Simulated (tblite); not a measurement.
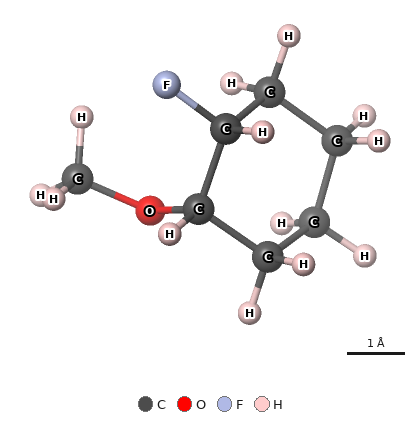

Figure 1. The structure as given in the input (ball-and-stick view, seen on its broad side). Bond lengths as drawn: C–C 1.52 to 1.55 Å, C–F 1.35 Å, C–H 1.08 to 1.11 Å and C–O 1.42 to 1.43 Å.

## C7H13FO: geometry relaxation

System: C7H13FO.
Method: GFN2-xTB geometry optimisation, gas phase (tblite 0.8.0).

**The input**
```
{"job": {"xc": "GFN2-xTB", "basis": "xTB", "kind": "relax"}, "charge": 0, "multiplicity": 1}
C      2.705500     0.338500     0.241500
O      1.523200    -0.428800     0.465400
C      0.646500    -0.497300    -0.647500
C     -0.426400    -1.537600    -0.310600
C     -1.309200    -1.097000     0.875600
C     -1.941300     0.276200     0.622600
C     -0.899400     1.327100     0.220600
C     -0.062600     0.842700    -0.951500
F      0.845900     1.789500    -1.287000
H      2.461800     1.407200     0.287500
H      3.407300     0.122800     1.040900
H      3.157300     0.080100    -0.712400
H      1.200600    -0.826900    -1.516700
H     -1.050900    -1.739900    -1.181700
H      0.056300    -2.481300    -0.027700
H     -0.712600    -1.059400     1.799200
H     -2.097400    -1.832500     1.039100
H     -2.688500     0.185600    -0.170100
H     -2.466100     0.609000     1.532600
H     -0.240800     1.556600     1.079800
H     -1.401500     2.270700    -0.034000
H     -0.718100     0.714000    -1.829600
```

The first line tells a small driver script what to run in tblite; the rest is the geometry in Å.

Hardware: 1 CPU thread, shared host.

Run as:
```bash
OMP_NUM_THREADS=1 python <driver script> task.json out
```

**The program's output**
```
step      E/eV     max force
  0    -828.02400    0.970
  1    -828.07398    0.321
  2    -828.08451    0.232
  3    -828.09315    0.228
  4    -828.09933    0.209
  5    -828.10495    0.174
  6    -828.10790    0.131
  7    -828.10993    0.130
  8    -828.11221    0.116
  9    -828.11528    0.143
 10    -828.11856    0.122
 11    -828.12135    0.128
 12    -828.12365    0.141
 13    -828.12587    0.130
 14    -828.12793    0.104
 15    -828.12940    0.081
 16    -828.13026    0.059
 17    -828.13079    0.042
 18    -828.13116    0.042
 19    -828.13140    0.028
 20    -828.13155    0.027
 21    -828.13168    0.025
 22    -828.13183    0.029
 23    -828.13201    0.029
 24    -828.13221    0.029
 25    -828.13243    0.032
 26    -828.13263    0.024
 27    -828.13279    0.028
 28    -828.13292    0.027
 29    -828.13305    0.026
 30    -828.13318    0.031
 31    -828.13330    0.031
 32    -828.13343    0.023
 33    -828.13356    0.025
 34    -828.13368    0.025
 35    -828.13380    0.023
 36    -828.13390    0.023
 37    -828.13400    0.021
 38    -828.13411    0.026
 39    -828.13422    0.024
 40    -828.13431    0.026
 41    -828.13441    0.027
 42    -828.13453    0.028
 43    -828.13467    0.027
 44    -828.13482    0.026
 45    -828.13497    0.026
 46    -828.13512    0.031
 47    -828.13528    0.031
 48    -828.13545    0.026
 49    -828.13559    0.024
 50    -828.13573    0.028
 51    -828.13587    0.026
 52    -828.13600    0.023
 53    -828.13613    0.021
 54    -828.13626    0.025
 55    -828.13644    0.032
 56    -828.13665    0.035
 57    -828.13682    0.032
 58    -828.13692    0.053
 59    -828.13704    0.029
 60    -828.13715    0.015
 61    -828.13727    0.021
 62    -828.13736    0.019
 63    -828.13741    0.013
 64    -828.13744    0.011
 65    -828.13748    0.012
 66    -828.13751    0.011
 67    -828.13755    0.012
 68    -828.13758    0.013
 69    -828.13761    0.012
 70    -828.13765    0.014
 71    -828.13768    0.012
 72    -828.13771    0.015
 73    -828.13773    0.013
 74    -828.13775    0.011
 75    -828.13777    0.009
 76    -828.13778    0.008
 77    -828.13780    0.008
 78    -828.13781    0.007
 79    -828.13782    0.006
 80    -828.13783    0.007
 81    -828.13784    0.008
 82    -828.13785    0.010
 83    -828.13787    0.013
 84    -828.13790    0.013
 85    -828.13793    0.011
 86    -828.13797    0.012
 87    -828.13799    0.011
 88    -828.13801    0.009
 89    -828.13803    0.010
 90    -828.13804    0.010
 91    -828.13806    0.009
 92    -828.13807    0.008
 93    -828.13808    0.007
 94    -828.13809    0.006
 95    -828.13810    0.006
 96    -828.13811    0.006
 97    -828.13812    0.005
 98    -828.13812    0.006
 99    -828.13813    0.006
100    -828.13814    0.005
101    -828.13814    0.004
102    -828.13814    0.003
103    -828.13814    0.002
```

**Trajectory as extended XYZ (Å, eV, eV/Å), 10 of the 12 frames kept, from step=0 to step=103**
```
22
Properties=species:S:1:pos:R:3:forces:R:3 step=0 energy=-828.02400
C     2.7055    0.3385    0.2415   -0.6390   0.0880   0.2910
O     1.5232   -0.4288    0.4654    0.3290   0.1230  -0.1600
C     0.6465   -0.4973   -0.6475   -0.4260   0.1210   0.8340
C    -0.4264   -1.5376   -0.3106   -0.2440  -0.2860   0.5980
C    -1.3092   -1.0970    0.8756    0.2720   0.2660   0.0020
C    -1.9413    0.2762    0.6226   -0.0220   0.0180   0.1420
C    -0.8994    1.3271    0.2206   -0.0460   0.1650   0.7400
C    -0.0626    0.8427   -0.9515   -0.6560  -0.6840   0.1560
F     0.8459    1.7895   -1.2870    0.5140   0.7070  -0.4210
H     2.4618    1.4072    0.2875    0.2140  -0.0970  -0.1700
H     3.4073    0.1228    1.0409   -0.0630  -0.2210   0.1400
H     3.1573    0.0801   -0.7124    0.0580   0.0560  -0.1990
H     1.2006   -0.8269   -1.5167    0.3150  -0.0300  -0.5450
H    -1.0509   -1.7399   -1.1817    0.0250   0.1620  -0.0560
H     0.0563   -2.4813   -0.0277    0.0600   0.1990  -0.1160
H    -0.7126   -1.0594    1.7992    0.0170   0.0420  -0.3810
H    -2.0974   -1.8325    1.0391   -0.0090  -0.0380  -0.0790
H    -2.6885    0.1856   -0.1701    0.0430   0.0180  -0.0470
H    -2.4661    0.6090    1.5326    0.1650  -0.0650  -0.2770
H    -0.2408    1.5566    1.0798   -0.1450  -0.2770  -0.3400
H    -1.4015    2.2707   -0.0340    0.0990  -0.2010  -0.1040
H    -0.7181    0.7140   -1.8296    0.1390  -0.0670  -0.0080
22
Properties=species:S:1:pos:R:3:forces:R:3 step=9 energy=-828.11528
C     2.6884    0.3372    0.2517    0.0150  -0.0070   0.0090
O     1.5200   -0.4165    0.4726   -0.0450   0.0090   0.0310
C     0.6383   -0.4862   -0.6212   -0.0290  -0.0880  -0.0410
C    -0.4280   -1.5356   -0.2944   -0.1190  -0.0170   0.0780
C    -1.3004   -1.0883    0.8779   -0.0600   0.0780   0.0320
C    -1.9436    0.2746    0.6186   -0.0120  -0.0140  -0.0110
C    -0.8974    1.3209    0.2401   -0.0850  -0.0130   0.0490
C    -0.0813    0.8295   -0.9434   -0.0540   0.0640   0.0260
F     0.8210    1.8086   -1.3283   -0.0170   0.0100  -0.0660
H     2.4926    1.4123    0.2705    0.0300   0.0140   0.0400
H     3.3661    0.0750    1.0623    0.0430   0.0210  -0.0130
H     3.1454    0.0883   -0.7137    0.0120  -0.0450   0.0480
H     1.1937   -0.7955   -1.5218    0.1040  -0.0150  -0.0510
H    -1.0466   -1.7022   -1.1786    0.0350  -0.0040  -0.0020
H     0.0693   -2.4695   -0.0303    0.0150   0.0100  -0.0600
H    -0.6772   -1.0324    1.7724   -0.0190   0.0120  -0.0470
H    -2.0901   -1.8270    1.0482    0.1240   0.0270   0.0200
H    -2.6749    0.1897   -0.1915    0.0450  -0.0230   0.0250
H    -2.4741    0.6046    1.5164    0.0150  -0.0260  -0.0860
H    -0.2277    1.5026    1.0826    0.0150  -0.0200  -0.0260
H    -1.3859    2.2592   -0.0314    0.0460   0.0280   0.0580
H    -0.7177    0.6701   -1.8230   -0.0570   0.0000  -0.0110
22
Properties=species:S:1:pos:R:3:forces:R:3 step=18 energy=-828.13116
C     2.6866    0.3295    0.2694    0.0210  -0.0030  -0.0070
O     1.4956   -0.3896    0.4841   -0.0170   0.0170   0.0020
C     0.6343   -0.4760   -0.6279   -0.0220  -0.0140  -0.0120
C    -0.4298   -1.5286   -0.3014   -0.0320  -0.0050   0.0260
C    -1.2868   -1.0752    0.8802   -0.0180   0.0160   0.0120
C    -1.9503    0.2731    0.6051    0.0120  -0.0100  -0.0090
C    -0.8963    1.3178    0.2475   -0.0070  -0.0100   0.0020
C    -0.1073    0.8301   -0.9571    0.0050   0.0260   0.0020
F     0.7747    1.8096   -1.3843    0.0150  -0.0020   0.0050
H     2.5255    1.4113    0.2857   -0.0140   0.0020  -0.0140
H     3.3609    0.0538    1.0788   -0.0090   0.0020   0.0290
H     3.1427    0.0581   -0.6888    0.0150  -0.0090  -0.0110
H     1.2164   -0.7807   -1.5156   -0.0060   0.0040  -0.0070
H    -1.0527   -1.6893   -1.1836    0.0050  -0.0060   0.0110
H     0.0701   -2.4648   -0.0527    0.0010  -0.0030  -0.0040
H    -0.6456   -0.9872    1.7580    0.0090  -0.0030  -0.0190
H    -2.0499   -1.8286    1.0866    0.0210   0.0110  -0.0020
H    -2.6600    0.1736   -0.2212    0.0200   0.0010   0.0110
H    -2.5050    0.6007    1.4870    0.0130  -0.0200  -0.0320
H    -0.2079    1.4516    1.0836    0.0000   0.0010   0.0020
H    -1.3565    2.2807    0.0178   -0.0050  -0.0140   0.0020
H    -0.7691    0.6493   -1.8151   -0.0080   0.0170   0.0110
22
Properties=species:S:1:pos:R:3:forces:R:3 step=37 energy=-828.13400
C     2.6825    0.3197    0.2680    0.0090   0.0080   0.0040
O     1.4855   -0.3909    0.4756    0.0060   0.0050  -0.0160
C     0.6249   -0.4716   -0.6381   -0.0050  -0.0020  -0.0020
C    -0.4330   -1.5287   -0.3037   -0.0020  -0.0030  -0.0060
C    -1.2752   -1.0735    0.8864   -0.0020   0.0030  -0.0060
C    -1.9464    0.2673    0.6009    0.0060   0.0130   0.0000
C    -0.8970    1.3198    0.2543    0.0100   0.0000  -0.0150
C    -0.1103    0.8423   -0.9558    0.0040  -0.0170  -0.0030
F     0.7793    1.8199   -1.3726   -0.0080  -0.0080   0.0020
H     2.5200    1.4005    0.2366    0.0040   0.0100  -0.0140
H     3.3260    0.0778    1.1123    0.0110  -0.0030   0.0110
H     3.1703    0.0108   -0.6635    0.0030  -0.0130   0.0050
H     1.2027   -0.7723   -1.5299    0.0060   0.0040   0.0160
H    -1.0653   -1.6964   -1.1770   -0.0040   0.0150  -0.0110
H     0.0760   -2.4618   -0.0612   -0.0020   0.0010   0.0070
H    -0.6202   -0.9745    1.7524   -0.0050   0.0050  -0.0040
H    -2.0304   -1.8285    1.1104   -0.0030  -0.0060  -0.0010
H    -2.6414    0.1587   -0.2362    0.0000   0.0030   0.0050
H    -2.5185    0.5919    1.4712    0.0050  -0.0050   0.0120
H    -0.2061    1.4498    1.0895   -0.0200  -0.0060  -0.0020
H    -1.3599    2.2829    0.0320   -0.0120  -0.0090   0.0050
H    -0.7736    0.6764   -1.8157   -0.0020   0.0040   0.0130
22
Properties=species:S:1:pos:R:3:forces:R:3 step=46 energy=-828.13512
C     2.6901    0.3121    0.2667   -0.0030   0.0080  -0.0020
O     1.4878   -0.3897    0.4759   -0.0050   0.0190  -0.0160
C     0.6277   -0.4680   -0.6392   -0.0170   0.0080   0.0060
C    -0.4335   -1.5234   -0.3092    0.0020  -0.0120  -0.0040
C    -1.2730   -1.0726    0.8843    0.0060   0.0000  -0.0010
C    -1.9513    0.2641    0.6028    0.0050   0.0170  -0.0030
C    -0.9042    1.3178    0.2564    0.0150   0.0100  -0.0130
C    -0.1128    0.8446   -0.9530    0.0070  -0.0060   0.0000
F     0.7729    1.8265   -1.3671   -0.0020   0.0100   0.0000
H     2.5284    1.3903    0.1852    0.0130   0.0090  -0.0010
H     3.3134    0.1059    1.1357    0.0010  -0.0040  -0.0040
H     3.1987   -0.0356   -0.6400    0.0010  -0.0160   0.0090
H     1.2081   -0.7655   -1.5310   -0.0170   0.0080   0.0250
H    -1.0673   -1.6811   -1.1832   -0.0020  -0.0050  -0.0090
H     0.0707   -2.4595   -0.0703    0.0070  -0.0140  -0.0060
H    -0.6130   -0.9642    1.7449    0.0020  -0.0210   0.0130
H    -2.0212   -1.8323    1.1152   -0.0010  -0.0050  -0.0050
H    -2.6489    0.1567   -0.2316   -0.0120  -0.0040   0.0010
H    -2.5177    0.5865    1.4774   -0.0130  -0.0050   0.0050
H    -0.2186    1.4473    1.0959    0.0040   0.0090  -0.0140
H    -1.3709    2.2790    0.0345    0.0030   0.0010   0.0000
H    -0.7757    0.6804   -1.8141    0.0070  -0.0080   0.0200
22
Properties=species:S:1:pos:R:3:forces:R:3 step=56 energy=-828.13665
C     2.7016    0.3032    0.2649   -0.0100  -0.0080  -0.0030
O     1.4814   -0.3653    0.4848   -0.0020   0.0140  -0.0260
C     0.6266   -0.4560   -0.6346   -0.0050   0.0110   0.0010
C    -0.4322   -1.5178   -0.3156    0.0140  -0.0030  -0.0070
C    -1.2707   -1.0776    0.8819    0.0130   0.0050   0.0010
C    -1.9536    0.2594    0.6093    0.0060   0.0280  -0.0020
C    -0.9153    1.3213    0.2585    0.0320   0.0010  -0.0150
C    -0.1215    0.8517   -0.9502    0.0090  -0.0220  -0.0120
F     0.7588    1.8391   -1.3621   -0.0050   0.0100  -0.0110
H     2.5645    1.3767    0.1050    0.0020  -0.0250   0.0100
H     3.2951    0.1442    1.1643   -0.0090   0.0060  -0.0050
H     3.2319   -0.1158   -0.5986   -0.0120  -0.0080  -0.0010
H     1.2121   -0.7509   -1.5229   -0.0010   0.0130   0.0180
H    -1.0666   -1.6647   -1.1913    0.0010  -0.0020  -0.0090
H     0.0704   -2.4585   -0.0910    0.0110   0.0000   0.0130
H    -0.6080   -0.9766    1.7410    0.0010   0.0020   0.0240
H    -2.0169   -1.8400    1.1100   -0.0090  -0.0060  -0.0100
H    -2.6568    0.1513   -0.2203   -0.0070  -0.0030  -0.0080
H    -2.5173    0.5754    1.4877   -0.0100   0.0020   0.0170
H    -0.2251    1.4592    1.0929   -0.0140  -0.0010   0.0040
H    -1.3859    2.2806    0.0331   -0.0130  -0.0270   0.0160
H    -0.7827    0.6805   -1.8107    0.0070   0.0120   0.0020
22
Properties=species:S:1:pos:R:3:forces:R:3 step=65 energy=-828.13748
C     2.7059    0.2929    0.2635    0.0000   0.0000   0.0010
O     1.4730   -0.3476    0.4898    0.0020   0.0060  -0.0020
C     0.6257   -0.4449   -0.6342    0.0020   0.0030   0.0040
C    -0.4276   -1.5126   -0.3181    0.0050  -0.0010  -0.0030
C    -1.2677   -1.0803    0.8816   -0.0010   0.0010  -0.0040
C    -1.9525    0.2567    0.6139   -0.0020   0.0110  -0.0040
C    -0.9199    1.3227    0.2593    0.0060   0.0050  -0.0060
C    -0.1271    0.8589   -0.9524    0.0010  -0.0090  -0.0010
F     0.7477    1.8509   -1.3659    0.0020  -0.0010   0.0070
H     2.5871    1.3598    0.0564    0.0040  -0.0050  -0.0030
H     3.2813    0.1657    1.1792    0.0020  -0.0040  -0.0010
H     3.2430   -0.1720   -0.5721   -0.0010   0.0020   0.0000
H     1.2192   -0.7369   -1.5173   -0.0080   0.0030  -0.0020
H    -1.0623   -1.6582   -1.1939    0.0020  -0.0090  -0.0030
H     0.0795   -2.4518   -0.0965    0.0070   0.0030   0.0060
H    -0.6096   -0.9855    1.7455    0.0010   0.0040  -0.0020
H    -2.0155   -1.8442    1.0997   -0.0020  -0.0090   0.0020
H    -2.6581    0.1471   -0.2136   -0.0090   0.0010  -0.0030
H    -2.5143    0.5705    1.4948   -0.0010  -0.0010   0.0050
H    -0.2286    1.4654    1.0917   -0.0070  -0.0020   0.0000
H    -1.4018    2.2763    0.0372    0.0010   0.0040   0.0050
H    -0.7879    0.6866   -1.8126   -0.0030   0.0000   0.0030
22
Properties=species:S:1:pos:R:3:forces:R:3 step=84 energy=-828.13790
C     2.7140    0.2854    0.2586    0.0030   0.0020  -0.0050
O     1.4729   -0.3368    0.4898    0.0060  -0.0010   0.0030
C     0.6250   -0.4376   -0.6336    0.0010  -0.0010   0.0060
C    -0.4220   -1.5111   -0.3160   -0.0030   0.0000   0.0040
C    -1.2706   -1.0796    0.8780   -0.0060   0.0000   0.0060
C    -1.9592    0.2559    0.6114    0.0010   0.0070  -0.0020
C    -0.9272    1.3237    0.2617    0.0060   0.0080   0.0000
C    -0.1320    0.8640   -0.9494    0.0000  -0.0010  -0.0040
F     0.7412    1.8594   -1.3584    0.0080  -0.0020   0.0030
H     2.6090    1.3497    0.0319   -0.0010   0.0020   0.0040
H     3.2836    0.1662    1.1791   -0.0020   0.0030  -0.0050
H     3.2501   -0.1991   -0.5664   -0.0020  -0.0070  -0.0020
H     1.2176   -0.7271   -1.5179   -0.0010   0.0030   0.0020
H    -1.0499   -1.6710   -1.1943   -0.0010   0.0040   0.0000
H     0.0928   -2.4434   -0.0828    0.0050   0.0010  -0.0050
H    -0.6166   -0.9822    1.7447    0.0030   0.0040   0.0010
H    -2.0164   -1.8460    1.0942   -0.0030  -0.0120  -0.0030
H    -2.6648    0.1482   -0.2165    0.0000  -0.0040  -0.0020
H    -2.5214    0.5658    1.4936   -0.0030  -0.0020  -0.0010
H    -0.2373    1.4639    1.0953    0.0020  -0.0040   0.0110
H    -1.4079    2.2787    0.0433   -0.0060   0.0030  -0.0040
H    -0.7913    0.6924   -1.8104   -0.0060  -0.0030  -0.0070
22
Properties=species:S:1:pos:R:3:forces:R:3 step=93 energy=-828.13808
C     2.7217    0.2814    0.2520    0.0010   0.0010  -0.0010
O     1.4772   -0.3313    0.4906    0.0020   0.0010   0.0020
C     0.6255   -0.4334   -0.6298    0.0000  -0.0020   0.0020
C    -0.4192   -1.5086   -0.3109   -0.0020  -0.0020  -0.0010
C    -1.2740   -1.0792    0.8796    0.0010   0.0010   0.0010
C    -1.9644    0.2545    0.6078    0.0010   0.0000  -0.0040
C    -0.9321    1.3244    0.2647    0.0020   0.0010   0.0010
C    -0.1329    0.8673   -0.9450   -0.0010   0.0000   0.0000
F     0.7408    1.8633   -1.3512   -0.0010   0.0010   0.0050
H     2.6227    1.3453    0.0202   -0.0010  -0.0030  -0.0030
H     3.2933    0.1644    1.1714   -0.0010  -0.0010  -0.0020
H     3.2524   -0.2122   -0.5714   -0.0070   0.0010   0.0000
H     1.2153   -0.7225   -1.5161    0.0030   0.0000   0.0040
H    -1.0450   -1.6714   -1.1901   -0.0010   0.0000  -0.0040
H     0.0990   -2.4387   -0.0765   -0.0010  -0.0010   0.0010
H    -0.6247   -0.9789    1.7495    0.0020   0.0000   0.0010
H    -2.0183   -1.8488    1.0913    0.0020   0.0010   0.0020
H    -2.6628    0.1438   -0.2258   -0.0040  -0.0010  -0.0010
H    -2.5350    0.5634    1.4851    0.0040  -0.0020  -0.0030
H    -0.2456    1.4620    1.1016    0.0010   0.0030   0.0050
H    -1.4133    2.2792    0.0464    0.0000   0.0010  -0.0010
H    -0.7908    0.6955   -1.8074    0.0010   0.0010  -0.0050
22
Properties=species:S:1:pos:R:3:forces:R:3 step=103 energy=-828.13814
C     2.7237    0.2788    0.2489    0.0020   0.0000   0.0010
O     1.4773   -0.3275    0.4930    0.0000   0.0000   0.0010
C     0.6257   -0.4314   -0.6275   -0.0010  -0.0010   0.0000
C    -0.4183   -1.5078   -0.3101   -0.0020   0.0000   0.0000
C    -1.2742   -1.0792    0.8797    0.0000   0.0010   0.0010
C    -1.9665    0.2531    0.6062   -0.0010  -0.0010   0.0000
C    -0.9351    1.3246    0.2657   -0.0010  -0.0010   0.0010
C    -0.1329    0.8693   -0.9427    0.0000   0.0010   0.0000
F     0.7412    1.8669   -1.3443    0.0010   0.0000   0.0000
H     2.6284    1.3408    0.0074    0.0000   0.0000   0.0000
H     3.2954    0.1679    1.1689    0.0010  -0.0010   0.0010
H     3.2516   -0.2240   -0.5706    0.0000   0.0000   0.0000
H     1.2170   -0.7198   -1.5129   -0.0010  -0.0010  -0.0010
H    -1.0431   -1.6705   -1.1902    0.0000   0.0000  -0.0010
H     0.1002   -2.4378   -0.0756    0.0000   0.0010   0.0000
H    -0.6254   -0.9770    1.7498    0.0010   0.0000   0.0000
H    -2.0174   -1.8498    1.0922    0.0020   0.0010   0.0000
H    -2.6634    0.1411   -0.2286    0.0000   0.0000   0.0000
H    -2.5391    0.5607    1.4825    0.0000   0.0010   0.0000
H    -0.2505    1.4628    1.1043    0.0020   0.0010   0.0000
H    -1.4166    2.2792    0.0470   -0.0020  -0.0010  -0.0010
H    -0.7883    0.6989   -1.8074    0.0000   0.0010  -0.0010
```

**Summary**

```tsv
quantity	value
outcome	converged
total energy	−828.1381 eV
wall time	0.77 s
peak memory	0.18 GiB
```

Hardware used: one thread of Arm Neoverse V1. The machine was shared with other jobs.
